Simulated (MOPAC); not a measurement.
# Geometry relaxation of SiH4S4 (part 1 of 3)

The run: geometry relaxation of SiH4S4. Method and program: PM6, closed shell (MOPAC 23.2.5).

The atoms were displaced at random from an optimised geometry.

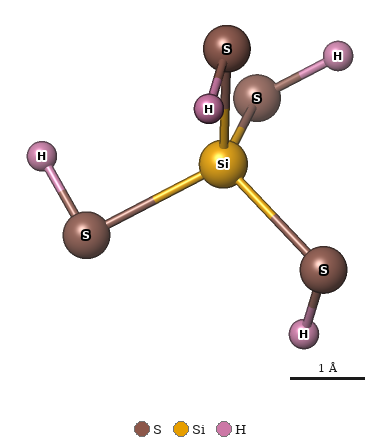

The starting structure (ball-and-stick view, seen at a tilt). Bond lengths as drawn: H–S 1.32 to 1.36 Å and S–Si 2.11 to 2.13 Å.

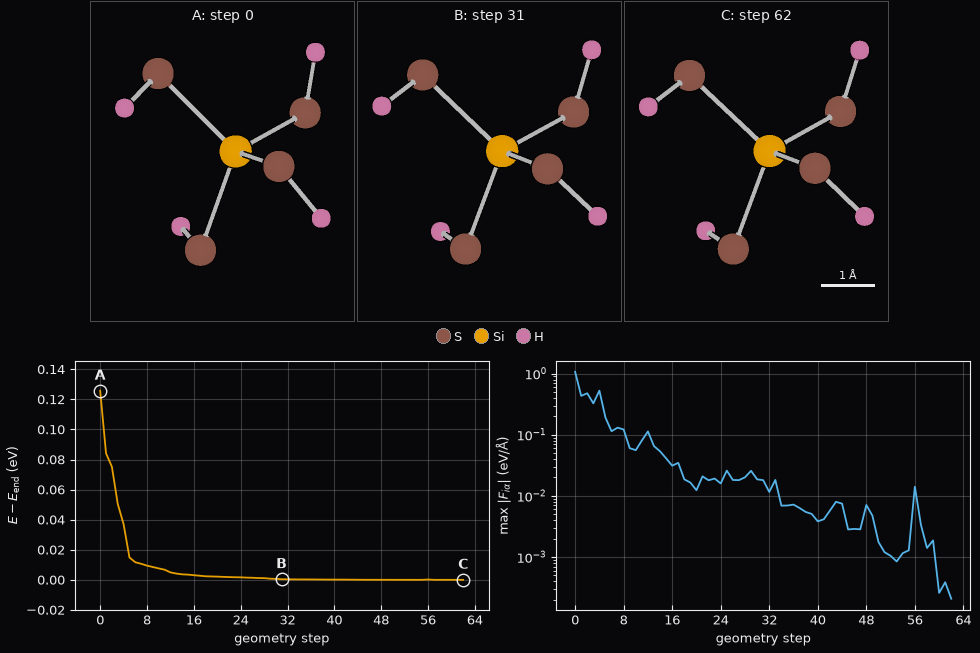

Frames of the relaxation (ball-and-stick view, seen at a tilt) above the curves, on which the letters mark them (steps are counted from 0).

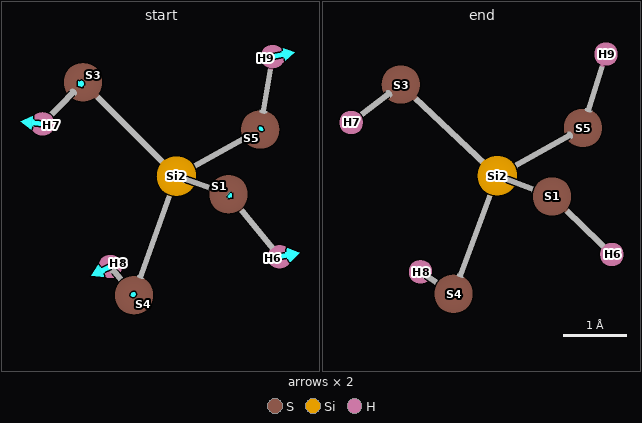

Before (left) and after (right) the relaxation, at one scale (ball-and-stick view, seen at a tilt). The teal arrows give the displacements, magnified 2 times. Over 62 geometry steps the energy falls by 0.126 eV. The largest force component goes from 1.1 to 0.00021 eV/Å. The largest moves after the best rigid fit, 0.20 Å, are those of H7 and H9. By element the largest moves are H 0.20 Å, S 0.07 Å, Si 0.01 Å. Among the contacts that change: S5–H9 1.322 → 1.358 Å, S4–H8 1.333 → 1.358 Å, S1–Si2 2.107 → 2.128 Å, S1–H6 1.338 → 1.359 Å. Among the angles that change: Si2–S3–H7 93.5° → 101.3°, Si2–S4–H8 94.2° → 101.3°, Si2–S5–H9 94.9° → 101.3°. (Atoms are counted from 1 in the order of the input.)

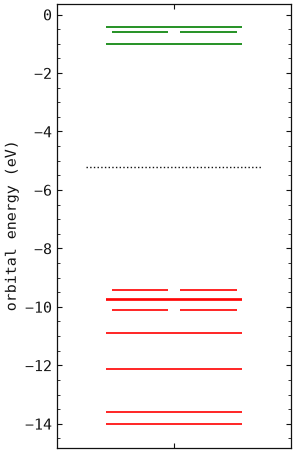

Orbital energies near the frontier; the dotted line parts filled from empty levels, and levels within 0.02 eV of each other stand side by side. Highest filled −9.43 eV, lowest empty −1.00 eV, 8.43 eV apart.

The input that produced these results follows, with the program's output.

The input (mol.mop)
```
PM6 GRADIENTS DISP GNORM=0.01 CYCLES=300 PRECISE AUX(PRECISION=9) THREADS=1
PM6 optimise
S[Si](S)(S)S
S     -0.668911     1.028183    -1.715966
Si     0.009001    -0.006006    -0.009855
S      2.095961     0.340713     0.112367
S     -0.585133    -2.035302    -0.228297
S     -0.778753     0.663264     1.845071
H     -1.933542     0.602779    -1.616054
H      2.324923    -0.087072    -1.156643
H     -0.117044    -2.402756     0.964228
H     -0.222584     1.860254     1.778209
```

Run as:
```bash
mopac mol.mop
```

Output
```
MOPAC v23.2.5
PM6 CALCULATION RESULTS

 *  PM6        - The PM6 Hamiltonian to be used
 *  PRECISE    - TIGHTER CRITERIA TO BE USED
 *  THREADS=1  - MULTI-THREADING NOT USED
 *  CYCLES=    - DO A MAXIMUM OF 300 STEPS
 *  GNORM      - EXIT WHEN GRADIENT NORM DROPS BELOW 0.010
 *  AUX        - OUTPUT AUXILIARY INFORMATION
 *  GRADIENTS  - ALL GRADIENTS TO BE PRINTED
 *  DISP       - PRINT DISPERSION AND HYDROGEN BOND ENERGIES
PM6 GRADIENTS DISP GNORM=0.01 CYCLES=300 PRECISE AUX(PRECISION=9) THREADS=1
 PM6 optimise
 S[Si](S)(S)S
   ATOM   CHEMICAL          X               Y               Z
  NUMBER   SYMBOL      (ANGSTROMS)     (ANGSTROMS)     (ANGSTROMS)

     1       S         -0.66891100  *   1.02818300  *  -1.71596600  *
     2      Si          0.00900100  *  -0.00600600  *  -0.00985500  *
     3       S          2.09596100  *   0.34071300  *   0.11236700  *
     4       S         -0.58513300  *  -2.03530200  *  -0.22829700  *
     5       S         -0.77875300  *   0.66326400  *   1.84507100  *
     6       H         -1.93354200  *   0.60277900  *  -1.61605400  *
     7       H          2.32492300  *  -0.08707200  *  -1.15664300  *
     8       H         -0.11704400  *  -2.40275600  *   0.96422800  *
     9       H         -0.22258400  *   1.86025400  *   1.77820900  *

          CARTESIAN COORDINATES

    NO.       ATOM           X           Y           Z

     1         S         -0.6689      1.0282     -1.7160
     2        Si          0.0090     -0.0060     -0.0099
     3         S          2.0960      0.3407      0.1124
     4         S         -0.5851     -2.0353     -0.2283
     5         S         -0.7788      0.6633      1.8451
     6         H         -1.9335      0.6028     -1.6161
     7         H          2.3249     -0.0871     -1.1566
     8         H         -0.1170     -2.4028      0.9642
     9         H         -0.2226      1.8603      1.7782

           Empirical Formula: H4 S4 Si  =     9 atoms

      MOLECULAR POINT GROUP   :   C1

      RHF CALCULATION, NO. OF DOUBLY OCCUPIED LEVELS = 16

          Geometry optimization using EF

          DIAGONAL MATRIX USED AS START HESSIAN

 CYCLE:     1 TIME:   0.008 TIME LEFT:  2.00D  GRAD.:    47.538 HEAT: -52.18230
 CYCLE:     2 TIME:   0.016 TIME LEFT:  2.00D  GRAD.:    20.638 HEAT: -53.14254
 CYCLE:     3 TIME:   0.008 TIME LEFT:  2.00D  GRAD.:    25.018 HEAT: -53.34789
 CYCLE:     4 TIME:   0.008 TIME LEFT:  2.00D  GRAD.:    16.274 HEAT: -53.91756
 CYCLE:     5 TIME:   0.008 TIME LEFT:  2.00D  GRAD.:    24.477 HEAT: -54.22909
 CYCLE:     6 TIME:   0.008 TIME LEFT:  2.00D  GRAD.:    10.154 HEAT: -54.73836
 CYCLE:     7 TIME:   0.008 TIME LEFT:  2.00D  GRAD.:     4.511 HEAT: -54.81184
 CYCLE:     8 TIME:   0.008 TIME LEFT:  2.00D  GRAD.:     5.518 HEAT: -54.83532
 CYCLE:     9 TIME:   0.008 TIME LEFT:  2.00D  GRAD.:     5.099 HEAT: -54.86387
 CYCLE:    10 TIME:   0.008 TIME LEFT:  2.00D  GRAD.:     2.889 HEAT: -54.88487
 CYCLE:    11 TIME:   0.008 TIME LEFT:  2.00D  GRAD.:     2.767 HEAT: -54.90605
 CYCLE:    12 TIME:   0.008 TIME LEFT:  2.00D  GRAD.:     3.700 HEAT: -54.92579
 CYCLE:    13 TIME:   0.008 TIME LEFT:  2.00D  GRAD.:     4.528 HEAT: -54.96708
 CYCLE:    14 TIME:   0.008 TIME LEFT:  2.00D  GRAD.:     2.898 HEAT: -54.98513
 CYCLE:    15 TIME:   0.008 TIME LEFT:  2.00D  GRAD.:     2.444 HEAT: -54.99723
 CYCLE:    16 TIME:   0.008 TIME LEFT:  2.00D  GRAD.:     1.701 HEAT: -55.00137
 CYCLE:    17 TIME:   0.008 TIME LEFT:  2.00D  GRAD.:     1.356 HEAT: -55.01043
 CYCLE:    18 TIME:   0.008 TIME LEFT:  2.00D  GRAD.:     1.686 HEAT: -55.01820
 CYCLE:    19 TIME:   0.008 TIME LEFT:  2.00D  GRAD.:     1.176 HEAT: -55.02706
 CYCLE:    20 TIME:   0.008 TIME LEFT:  2.00D  GRAD.:     0.886 HEAT: -55.02929
 CYCLE:    21 TIME:   0.008 TIME LEFT:  2.00D  GRAD.:     0.909 HEAT: -55.03214
 CYCLE:    22 TIME:   0.008 TIME LEFT:  2.00D  GRAD.:     1.102 HEAT: -55.03567
 CYCLE:    23 TIME:   0.008 TIME LEFT:  2.00D  GRAD.:     1.012 HEAT: -55.03888
 CYCLE:    24 TIME:   0.008 TIME LEFT:  2.00D  GRAD.:     0.853 HEAT: -55.04131
 CYCLE:    25 TIME:   0.008 TIME LEFT:  2.00D  GRAD.:     0.842 HEAT: -55.04260
 CYCLE:    26 TIME:   0.008 TIME LEFT:  2.00D  GRAD.:     1.565 HEAT: -55.04747
 CYCLE:    27 TIME:   0.008 TIME LEFT:  2.00D  GRAD.:     1.062 HEAT: -55.04935
 CYCLE:    28 TIME:   0.008 TIME LEFT:  2.00D  GRAD.:     1.178 HEAT: -55.05373
 CYCLE:    29 TIME:   0.008 TIME LEFT:  2.00D  GRAD.:     1.028 HEAT: -55.05508
 CYCLE:    30 TIME:   0.008 TIME LEFT:  2.00D  GRAD.:     1.351 HEAT: -55.06344
 CYCLE:    31 TIME:   0.008 TIME LEFT:  2.00D  GRAD.:     1.147 HEAT: -55.06697
 CYCLE:    32 TIME:   0.008 TIME LEFT:  2.00D  GRAD.:     0.995 HEAT: -55.07155
 CYCLE:    33 TIME:   0.008 TIME LEFT:  2.00D  GRAD.:     0.633 HEAT: -55.07300
 CYCLE:    34 TIME:   0.008 TIME LEFT:  2.00D  GRAD.:     0.737 HEAT: -55.07443
 CYCLE:    35 TIME:   0.008 TIME LEFT:  2.00D  GRAD.:     0.350 HEAT: -55.07496
 CYCLE:    36 TIME:   0.008 TIME LEFT:  2.00D  GRAD.:     0.312 HEAT: -55.07524
 CYCLE:    37 TIME:   0.008 TIME LEFT:  2.00D  GRAD.:     0.325 HEAT: -55.07557
 CYCLE:    38 TIME:   0.008 TIME LEFT:  2.00D  GRAD.:     0.341 HEAT: -55.07623
 CYCLE:    39 TIME:   0.016 TIME LEFT:  2.00D  GRAD.:     0.310 HEAT: -55.07695
 CYCLE:    40 TIME:   0.008 TIME LEFT:  2.00D  GRAD.:     0.315 HEAT: -55.07741
 CYCLE:    41 TIME:   0.008 TIME LEFT:  2.00D  GRAD.:     0.245 HEAT: -55.07773
 CYCLE:    42 TIME:   0.008 TIME LEFT:  2.00D  GRAD.:     0.250 HEAT: -55.07790
 CYCLE:    43 TIME:   0.008 TIME LEFT:  2.00D  GRAD.:     0.299 HEAT: -55.07816
 CYCLE:    44 TIME:   0.008 TIME LEFT:  2.00D  GRAD.:     0.451 HEAT: -55.07886
 CYCLE:    45 TIME:   0.008 TIME LEFT:  2.00D  GRAD.:     0.425 HEAT: -55.07957
 CYCLE:    46 TIME:   0.008 TIME LEFT:  2.00D  GRAD.:     0.182 HEAT: -55.08037
 CYCLE:    47 TIME:   0.008 TIME LEFT:  2.00D  GRAD.:     0.136 HEAT: -55.08046
 CYCLE:    48 TIME:   0.008 TIME LEFT:  2.00D  GRAD.:     0.126 HEAT: -55.08051
 CYCLE:    49 TIME:   0.008 TIME LEFT:  2.00D  GRAD.:     0.333 HEAT: -55.08066
 CYCLE:    50 TIME:   0.008 TIME LEFT:  2.00D  GRAD.:     0.219 HEAT: -55.08079
 CYCLE:    51 TIME:   0.008 TIME LEFT:  2.00D  GRAD.:     0.089 HEAT: -55.08101
 CYCLE:    52 TIME:   0.008 TIME LEFT:  2.00D  GRAD.:     0.055 HEAT: -55.08102
 CYCLE:    53 TIME:   0.008 TIME LEFT:  2.00D  GRAD.:     0.051 HEAT: -55.08103
 CYCLE:    54 TIME:   0.008 TIME LEFT:  2.00D  GRAD.:     0.044 HEAT: -55.08104
 CYCLE:    55 TIME:   0.008 TIME LEFT:  2.00D  GRAD.:     0.062 HEAT: -55.08105
 CYCLE:    56 TIME:   0.008 TIME LEFT:  2.00D  GRAD.:     0.066 HEAT: -55.08106
 CYCLE:    57 TIME:   0.008 TIME LEFT:  2.00D  GRAD.:     0.731 HEAT: -55.07629
 CYCLE:    58 TIME:   0.008 TIME LEFT:  2.00D  GRAD.:     0.131 HEAT: -55.08118
 CYCLE:    59 TIME:   0.008 TIME LEFT:  2.00D  GRAD.:     0.061 HEAT: -55.08120
 CYCLE:    60 TIME:   0.008 TIME LEFT:  2.00D  GRAD.:     0.082 HEAT: -55.08121
 CYCLE:    61 TIME:   0.008 TIME LEFT:  2.00D  GRAD.:     0.013 HEAT: -55.08122
 CYCLE:    62 TIME:   0.000 TIME LEFT:  2.00D  GRAD.:     0.017 HEAT: -55.08122
 CYCLE:    63 TIME:   0.008 TIME LEFT:  2.00D  GRAD.:     0.009 HEAT: -55.08122

     GRADIENT =  0.00887 IS LESS THAN CUTOFF =  0.01000

 -------------------------------------------------------------------------------
 PM6 GRADIENTS DISP GNORM=0.01 CYCLES=300 PRECISE AUX(PRECISION=9) THREADS=1
 PM6 optimise
 S[Si](S)(S)S

     GEOMETRY OPTIMISED USING EIGENVECTOR FOLLOWING (EF).
     SCF FIELD WAS ACHIEVED

                              PM6 CALCULATION

          FINAL HEAT OF FORMATION =        -55.08122 KCAL/MOL =    -230.45983 KJ/MOL

          TOTAL ENERGY            =     -19094.86907 KCAL/MOL = ELECTRONIC ENERGY + CORE-CORE REPULSION
          ENERGY OF ATOMS         =      19039.78785 KCAL/MOL
                              SUM =        -55.08122 KCAL/MOL
          DISPERSION ENERGY       =          0.00000 KCAL/MOL
                              SUM =        -55.08122 KCAL/MOL = FINAL HEAT OF FORMATION

          TOTAL ENERGY            =       -828.03189 EV
          ELECTRONIC ENERGY       =      -2655.20692 EV
          CORE-CORE REPULSION     =       1827.17502 EV
          COSMO AREA              =        163.68 SQUARE ANGSTROMS
          COSMO VOLUME            =        169.30 CUBIC ANGSTROMS

          GRADIENT NORM           =          0.00887          =       0.00296 PER ATOM
          IONIZATION POTENTIAL    =          9.431567 EV
          HOMO LUMO ENERGIES (EV) =         -9.432 -1.001
          NO. OF FILLED LEVELS    =         16
          MOLECULAR WEIGHT        =        160.3571         POINT GROUP:  S4

          MOLECULAR DIMENSIONS (Angstroms)

            Atom       Atom       Distance
            H     9    H     7     4.67285
            H     6    H     8     4.52456
            S     3    S     4     3.51458

          SCF CALCULATIONS        =         65

          WALL-CLOCK TIME         =      0.516 SECONDS
          COMPUTATION TIME        =      0.509 SECONDS

       FINAL  POINT  AND  DERIVATIVES

   PARAMETER     ATOM    TYPE            VALUE        GRADIENT
      1          1  S    CARTESIAN X    -0.705055     -0.000392  KCAL/ANGSTROM
      2          1  S    CARTESIAN Y     1.039195     -0.000594  KCAL/ANGSTROM
      3          1  S    CARTESIAN Z    -1.710713      0.000607  KCAL/ANGSTROM
      4          2 Si    CARTESIAN X     0.014396      0.001675  KCAL/ANGSTROM
      5          2 Si    CARTESIAN Y    -0.002379      0.000428  KCAL/ANGSTROM
      6          2 Si    CARTESIAN Z    -0.000222      0.000245  KCAL/ANGSTROM
      7          3  S    CARTESIAN X     2.118772      0.002243  KCAL/ANGSTROM
      8          3  S    CARTESIAN Y     0.301271     -0.001203  KCAL/ANGSTROM
      9          3  S    CARTESIAN Z     0.087092     -0.003302  KCAL/ANGSTROM
     10          4  S    CARTESIAN X    -0.553889     -0.000743  KCAL/ANGSTROM
     11          4  S    CARTESIAN Y    -2.041757     -0.000038  KCAL/ANGSTROM
     12          4  S    CARTESIAN Z    -0.215450      0.001301  KCAL/ANGSTROM
     13          5  S    CARTESIAN X    -0.802331      0.004300  KCAL/ANGSTROM
     14          5  S    CARTESIAN Y     0.691780      0.000560  KCAL/ANGSTROM
     15          5  S    CARTESIAN Z     1.838094      0.001205  KCAL/ANGSTROM
     16          6  H    CARTESIAN X    -2.035510      0.001036  KCAL/ANGSTROM
     17          6  H    CARTESIAN Y     0.772671     -0.000225  KCAL/ANGSTROM
     18          6  H    CARTESIAN Z    -1.644503      0.000477  KCAL/ANGSTROM
     19          7  H    CARTESIAN X     2.507812     -0.001234  KCAL/ANGSTROM
     20          7  H    CARTESIAN Y    -0.182428      0.001687  KCAL/ANGSTROM
     21          7  H    CARTESIAN Z    -1.121298      0.000751  KCAL/ANGSTROM
     22          8  H    CARTESIAN X    -0.036994     -0.002085  KCAL/ANGSTROM
     23          8  H    CARTESIAN Y    -2.583227     -0.000092  KCAL/ANGSTROM
     24          8  H    CARTESIAN Z     0.918195     -0.000779  KCAL/ANGSTROM
     25          9  H    CARTESIAN X    -0.380073     -0.004800  KCAL/ANGSTROM
     26          9  H    CARTESIAN Y     1.982961     -0.000525  KCAL/ANGSTROM
     27          9  H    CARTESIAN Z     1.846309     -0.000504  KCAL/ANGSTROM

   ATOM   CHEMICAL          X               Y               Z
  NUMBER   SYMBOL      (ANGSTROMS)     (ANGSTROMS)     (ANGSTROMS)

     1       S         -0.70505529  *   1.03919549  *  -1.71071277  *
     2      Si          0.01439637  *  -0.00237884  *  -0.00022184  *
     3       S          2.11877153  *   0.30127088  *   0.08709199  *
     4       S         -0.55388851  *  -2.04175693  *  -0.21544970  *
     5       S         -0.80233109  *   0.69177998  *   1.83809379  *
     6       H         -2.03550986  *   0.77267138  *  -1.64450263  *
     7       H          2.50781230  *  -0.18242839  *  -1.12129781  *
     8       H         -0.03699365  *  -2.58322744  *   0.91819495  *
     9       H         -0.38007326  *   1.98296081  *   1.84630869  *

                             CARTESIAN COORDINATES

   1    S       -0.705055287     1.039195485    -1.710712770
   2   Si        0.014396372    -0.002378837    -0.000221838
   3    S        2.118771528     0.301270881     0.087091990
   4    S       -0.553888508    -2.041756928    -0.215449702
   5    S       -0.802331090     0.691779978     1.838093794
   6    H       -2.035509858     0.772671380    -1.644502625
   7    H        2.507812301    -0.182428386    -1.121297814
   8    H       -0.036993649    -2.583227437     0.918194950
   9    H       -0.380073257     1.982960814     1.846308692

           Empirical Formula: H4 S4 Si  =     9 atoms

      MOLECULAR POINT GROUP   :   S4

                  EIGENVALUES
 -30.81997 -29.79796 -29.79781 -29.79265 -16.29264 -14.02422 -14.02376 -13.60334
 -12.13658 -10.90173 -10.10719 -10.10695  -9.77043  -9.72807  -9.43194  -9.43157
  -1.00141  -0.58672  -0.58638  -0.42785  -0.15060   0.07036   0.59004   0.59020
   0.65050   0.66401   0.89424   0.89438   1.08420   1.62242   1.62586   1.62593
   1.68399   1.68427   1.68492   1.68504   1.69379   1.82957   1.84967   1.84968
   2.03612   2.04444   2.30621   2.30631   2.34541   3.27146   3.39501   3.39509
   3.45275

              NET ATOMIC CHARGES AND DIPOLE CONTRIBUTIONS

  ATOM NO.   TYPE          CHARGE      No. of ELECS.   s-Pop       p-Pop       d-Pop
    1          S          -0.405372        6.4054     1.90507     4.39185     0.10845
    2         Si           0.749953        3.2500     1.11459     1.33209     0.80337
    3          S          -0.405315        6.4053     1.90506     4.39180     0.10845
    4          S          -0.405407        6.4054     1.90506     4.39190     0.10845
    5          S          -0.405392        6.4054     1.90506     4.39188     0.10845
    6          H           0.217883        0.7821     0.78212
    7          H           0.217878        0.7821     0.78212
    8          H           0.217884        0.7821     0.78212
    9          H           0.217888        0.7821     0.78211
 DIPOLE           X         Y         Z       TOTAL
 POINT-CHG.    -0.002    -0.000    -0.000     0.002
 HYBRID         0.000    -0.000     0.000     0.000
 SUM           -0.001    -0.000    -0.000     0.001

          ATOMIC ORBITAL ELECTRON POPULATIONS

     Atom    s        px        py        pz      x^2-y^2     xz        z^2       yz        xy
    1  S   1.90507   1.14522   1.69667   1.54997   0.04570   0.00417   0.03034   0.01732   0.01092
    2 Si   1.11459   0.44816   0.45281   0.43113   0.19313   0.12127   0.20382   0.13424   0.15090
    3  S   1.90506   1.35336   1.74536   1.29307   0.01739   0.01413   0.04138   0.02435   0.01120
    4  S   1.90506   1.70918   1.33107   1.35164   0.01362   0.02580   0.02882   0.02480   0.01542
    5  S   1.90506   1.69746   1.18680   1.50763   0.03452   0.01503   0.03355   0.00357   0.02178
    6  H   0.78212
    7  H   0.78212
    8  H   0.78212
    9  H   0.78211

 *                    *
 * JOB ENDED NORMALLY *
 *                    *

 TOTAL JOB TIME:             0.52 SECONDS

 == MOPAC DONE ==
```

Trajectory as extended XYZ (Å, eV, eV/Å), 63 frames, from step=0 to step=62
```
9
Properties=species:S:1:pos:R:3:forces:R:3 step=0 energy=-2.26284
S    -0.6689    1.0282   -1.7160    0.3733   0.2742  -0.1705
Si    0.0090   -0.0060   -0.0099    0.0432  -0.0971   0.2186
S     2.0960    0.3407    0.1124    0.0170  -0.1027  -0.0786
S    -0.5851   -2.0353   -0.2283   -0.1427   0.2501  -0.5726
S    -0.7788    0.6633    1.8451   -0.4677  -0.8482   0.0008
H    -1.9335    0.6028   -1.6161   -0.6823  -0.0914  -0.1231
H     2.3249   -0.0871   -1.1566    0.2709  -0.0050  -0.0968
H    -0.1170   -2.4028    0.9642    0.2192  -0.4473   0.6823
H    -0.2226    1.8603    1.7782    0.3691   1.0675   0.1398
9
Properties=species:S:1:pos:R:3:forces:R:3 step=1 energy=-2.30448
S    -0.6639    1.0298   -1.7256   -0.0237  -0.0099   0.1177
Si    0.0103   -0.0066    0.0053   -0.0016   0.0266  -0.1945
S     2.0969    0.3412    0.1036    0.0519  -0.0717   0.0299
S    -0.5872   -2.0267   -0.2318    0.2293  -0.1422   0.4322
S    -0.7844    0.6501    1.8471    0.0039   0.3395   0.0851
H    -1.9461    0.5990   -1.6208   -0.1999   0.0630  -0.1549
H     2.3296   -0.0878   -1.1617    0.2502  -0.0234  -0.1513
H    -0.1127   -2.4147    1.0015   -0.1677  -0.1013  -0.3316
H    -0.2155    1.8939    1.7832   -0.1422  -0.0806   0.1674
9
Properties=species:S:1:pos:R:3:forces:R:3 step=2 energy=-2.31338
S    -0.6623    1.0345   -1.7215   -0.2834   0.0124  -0.0703
Si    0.0099   -0.0066   -0.0123    0.0012   0.0693   0.3241
S     2.0972    0.3384    0.1051    0.0935  -0.2008  -0.4023
S    -0.5837   -2.0291   -0.2191   -0.0165  -0.0212  -0.1844
S    -0.7888    0.6504    1.8510    0.2027   0.4765  -0.1628
H    -1.9544    0.6005   -1.6402    0.0171   0.1219  -0.1428
H     2.3362   -0.0882   -1.1788    0.1719   0.1102   0.2592
H    -0.1146   -2.4242    0.9852    0.0507  -0.2518   0.2255
H    -0.2161    1.9033    1.8032   -0.2372  -0.3165   0.1538
9
Properties=species:S:1:pos:R:3:forces:R:3 step=3 energy=-2.33809
S    -0.6652    1.0380   -1.7157   -0.2941  -0.0349  -0.0406
Si    0.0094   -0.0059   -0.0017   -0.0332  -0.0030   0.0675
S     2.0985    0.3318    0.0955    0.0498  -0.0547   0.0030
S    -0.5768   -2.0371   -0.2199   -0.0496   0.1274  -0.2534
S    -0.7925    0.6634    1.8452   -0.0372   0.0557   0.0098
H    -1.9612    0.6059   -1.6737    0.0905   0.1224  -0.1061
H     2.3459   -0.0841   -1.1724    0.2198  -0.0165  -0.1099
H    -0.1163   -2.4417    0.9789    0.0924  -0.2834   0.3262
H    -0.2228    1.8971    1.8395   -0.0385   0.0869   0.1035
```
